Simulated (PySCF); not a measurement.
**C3N3O2Re (charge −1, doublet): density, localisation and related maps**

Input

```
mol = gto.M(atom='''
Re    -0.55411     0.00000    -0.00003
O     -1.35817     0.00004     1.53737
O     -1.35777     0.00005    -1.53756
C      1.52155    -0.00006    -0.00005
N      2.70187    -0.00009    -0.00030
C     -0.36390     2.13682     0.00007
N     -0.23868     3.31041     0.00021
C     -0.36395    -2.13682     0.00006
N     -0.23847    -3.31034     0.00022''',
    basis={'Re': 'def2-SVP', 'O': 'def2-SVP', 'C': 'def2-SVP', 'N': 'def2-SVP'},
    ecp={'Re': 'def2-SVP'},
    charge=-1, spin=1)
mf = dft.UKS(mol, xc='B88,P86')
mf.grids.atom_grid = (75, 302)  # f atoms: at least (60, 302), unpruned
mf = mf.density_fit()  # Re def2-universal-JKFIT, O def2-universal-JKFIT, C def2-universal-JKFIT, N def2-universal-JKFIT
mf.conv_tol = 1e-09; mf.max_cycle = 55
mf.kernel(dm0)
```

Command:

```sh
OMP_NUM_THREADS=4 python run.py
```

Core potentials replace the inner electrons of Re.

The calculation used UKS BP86, Re def2-SVP with ECP60, O def2-SVP, C def2-SVP, N def2-SVP; non-relativistic Hamiltonian with scalar-relativistic core potentials where named; density fitting (PySCF).

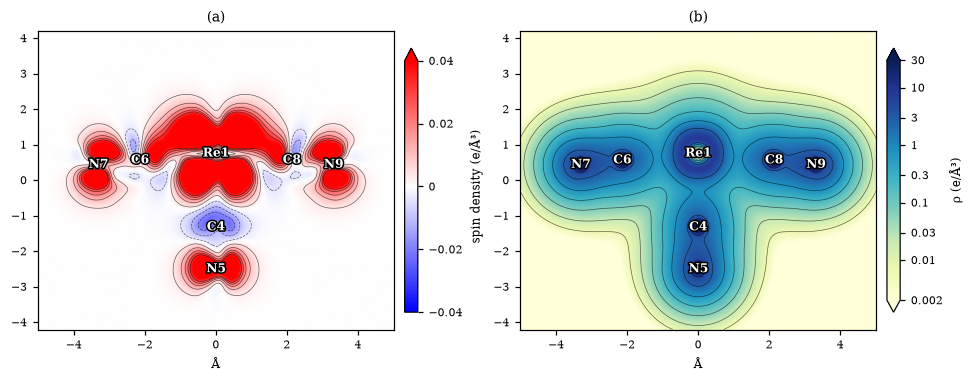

Figure 1. (a) spin density; (b) electron density on the plane of atoms C6, Re1 and C8.

Question: What do the fields say about this system?

Answer: The section cuts through Re, C and N sites.
C–N (1.18 Å): the density is about 3.4 e/Å³ at the midpoint.
C–Re (2.08 Å): ρ at the midpoint is about 0.89 e/Å³.
C–Re (2.15 Å): ρ at the midpoint is about 0.76 e/Å³.
The unpaired spin (1 electron) lies mostly on Re1 (about 0.5), O2 (about 0.1) and O3 (about 0.1), in electrons by Hirshfeld's partition.

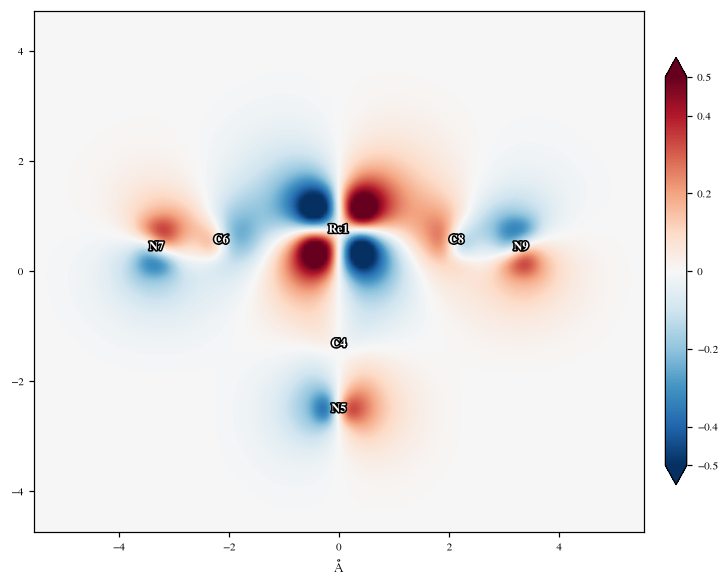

Figure 2. The LUMO (β) on the plane of atoms C6, Re1 and C8 (values in Å⁻³ᐟ²; the overall sign is arbitrary).

Question: Where does this orbital lie, and at what energy?

Answer: By Hirshfeld shares it lies mainly on Re1 (about 45 %), O2 (about 10 %) and O3 (about 10 %). Its energy is −1.39 eV.

Time and hardware: the PySCF run behind this (9 atoms in its input) took 32 s on 4 threads of Arm Neoverse V1. The host was shared with other jobs.
